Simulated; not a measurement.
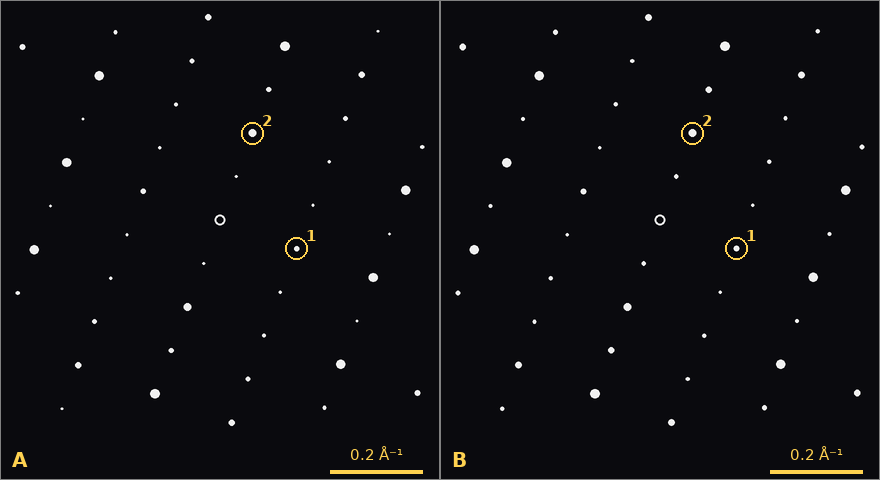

Kinematic electron diffraction patterns (200 kV, B = 0.5 Å², same scale) along [100] of the run's own cell, for the start and the end of one relaxation of MgGe6I6 with DFT, PAW plane waves, pbe. k mesh 6×6×4. The start is a generated model structure, and the relaxation ends in the nearest stationary point of its symmetry, not necessarily the ground state. Spot 1 is 0 -1 0 and spot 2 is 0 0 -2 in both.

Start structure:

```
Ge I Mg
1.0
     6.45061    0.00000    0.00000
    -3.22530    5.58639    0.00000
     0.00000    0.00000    9.85178
Ge I Mg
6 6 1
Cartesian
  -0.0003 3.7244 0.0000
  3.2250 1.8619 0.0000
  0.0000 0.0000 3.3349
  0.0000 0.0000 6.5169
  -0.0003 3.7244 4.9259
  3.2250 1.8619 4.9259
  -1.6127 2.7932 2.4591
  3.2253 0.0000 2.4591
  1.6127 2.7932 2.4591
  3.2253 0.0000 7.3927
  -1.6127 2.7932 7.3927
  1.6127 2.7932 7.3927
  0.0000 0.0000 0.0000
```

> Which pattern belongs to the start structure, and which to the relaxed one?

A is the start: its cell gives d(1) = 5.586 Å, d(2) = 4.926 Å and an angle of 90.0°. The spot positions hardly differ, so the intensities decide: those computed from the start structure match A, and B is the relaxed structure.

> Name reflections whose intensity changes strongly on relaxation.

0 0 3 goes from 5.5 to 15 % of the strongest spot.

> What did the relaxation do to the structure and the energy?

The cell was held fixed; with the mean shift removed, the atoms moved by up to 0.31 Å relative to the cell; the space group stayed P6/mmm (No. 191); the free energy fell by 19 meV an atom.

Timing: the run behind this (13 atoms in its input) took 6.1 min (wall time) on 2 threads of Arm Neoverse N1, with a peak memory of 1.3 GiB. Command: `dft run input.yaml --threads 2 --pin off --max-ram 3584MiB --backend cpu --events-out ev --progress --plain --runs-dir out`. The host was shared, and the program was a development build.
